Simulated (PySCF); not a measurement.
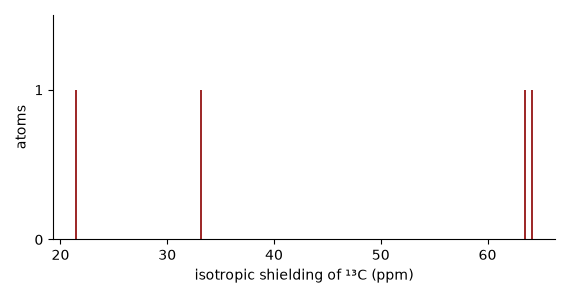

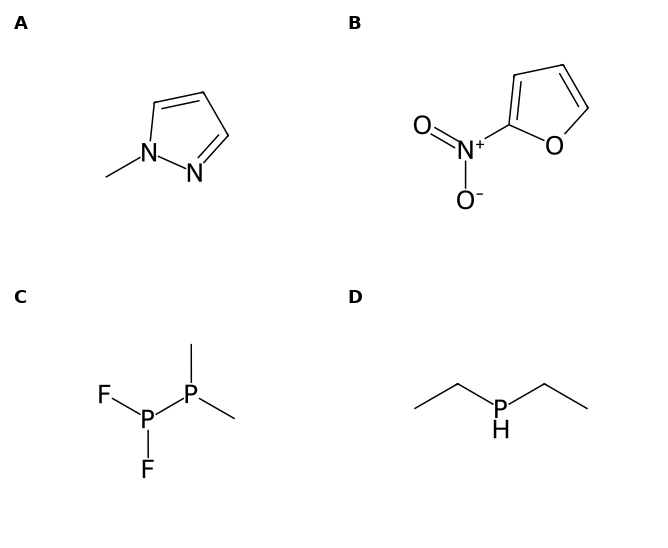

The sticks are computed shieldings of one of the molecules, for one fixed geometry (PBE0-D3(BJ)/def2-SVP) without averaging over rotations. Low shielding means a high chemical shift. Method: GIAO PBE0/IGLO-III NMR shielding, non-relativistic, gas phase (PySCF 2.14.0).

**Which molecule gives this pattern?**

B, `O=[N+]([O-])c1ccco1`. Its 4 C atoms give lines at 21.5, 33.2, 63.5, 64.2 ppm.

Timing: 4 timed runs behind this (PBE0/IGLO-III NMR shielding; inputs of 11 to 16 atoms) needed 29 to 43 s of wall time each, on one thread of Arm Neoverse V1 or Arm Neoverse V2. The hosts were shared with other jobs.
